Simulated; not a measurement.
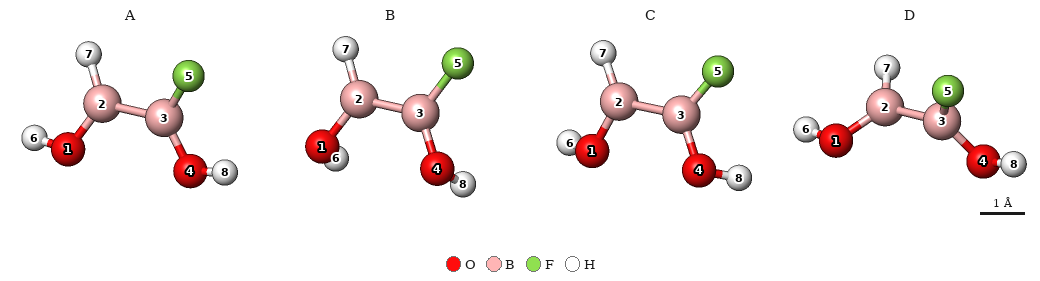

4 geometries from one relaxation of B2H3O2F, in shuffled order. Style: ball-and-stick. Shown at a tilt.

The run was meant to prepare an end point of a later path (torsion) calculation, from a guessed geometry; whether the relaxed structure still is that end point isn't judged here.

Level of theory: RKS B3LYP-D4/def2-SVP. Settings: no spin polarisation; force threshold 0.015 eV/Å; at most 40 steps.

**Put them in the order of the run, from the start to the converged end.**

B, C, A, D. They are steps 0, 4, 12, 30, at +192.1 kJ/mol, +47.8 kJ/mol, +2.23 kJ/mol relative to the last. The largest move after the best rigid fit is that of H6, 1.39 Å. By element the largest moves are H 1.39 Å, F 1.15 Å, O 0.95 Å, B 0.37 Å. Near-neighbour distances that change, for instance: B3–F5 1.478 → 1.348 Å, O1–H6 1.054 → 0.966 Å, B2–B3 1.657 → 1.716 Å, O1–B2 1.414 → 1.355 Å. Among the angles between lasting bonds that change: B2–O1–H6 104.6° → 113.4°, B3–O4–H8 108.0° → 112.8°, O1–B2–H7 121.2° → 118.7°. Among other motions, groups turn about O1–B2 by about 90°, B3–O4 by about 85°, B2–B3 by about 85°. After 26 accepted moves (30 points after the start) the energy has fallen by 192.1 kJ/mol. The largest force component goes from 3.3 to 0.01 eV/Å. The line search rejected the trial steps at points 11, 14, 20, 22 of the run, counted from 0. Cost: 78 s on 1 thread of Arm Neoverse V2, with other jobs on the host, peak memory 0.16 GiB.
